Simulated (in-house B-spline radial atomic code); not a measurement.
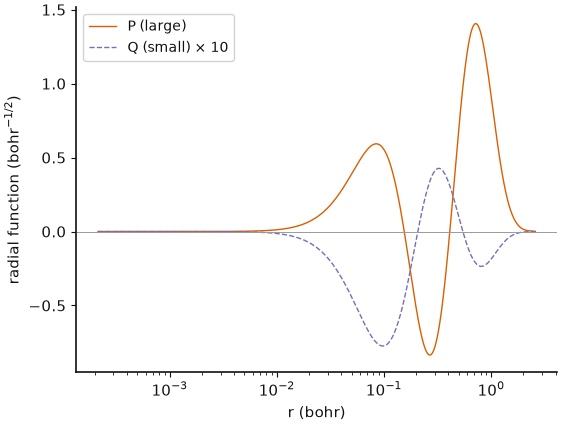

The Np²⁵⁺ ion; electrons: [Ar] 3d10 4s2 4p5 4d10 4f14 5s2 5p6 5d1 (4p1/2: 1, 4p3/2: 4, 5d3/2: 0.4, 5d5/2: 0.6). All numbers are computed, not measured: Dirac-Hartree-Fock, average of configuration, Fermi nucleus, basis-set limit (an in-house B-spline radial code).

The plot shows the large and small radial components of one occupied spinor.

Question: Which spinor (n, l, j) is it?

Answer: It is 5d5/2. The spinor has κ = −3: the large component has l = 2 and 2 radial nodes (r = 0.155 and 0.412 bohr), the small one has l = 3. The small component carries 0.10 % of the norm; ⟨r⟩ = 0.740 bohr and the eigenvalue is −652.4 eV. The nodes of P give n − l − 1 and its extent picks the shell; Q has as many nodes as P for κ < 0 and one more for κ > 0.

The calculation behind this needed 1.1 s of wall time on one thread (processor not recorded).
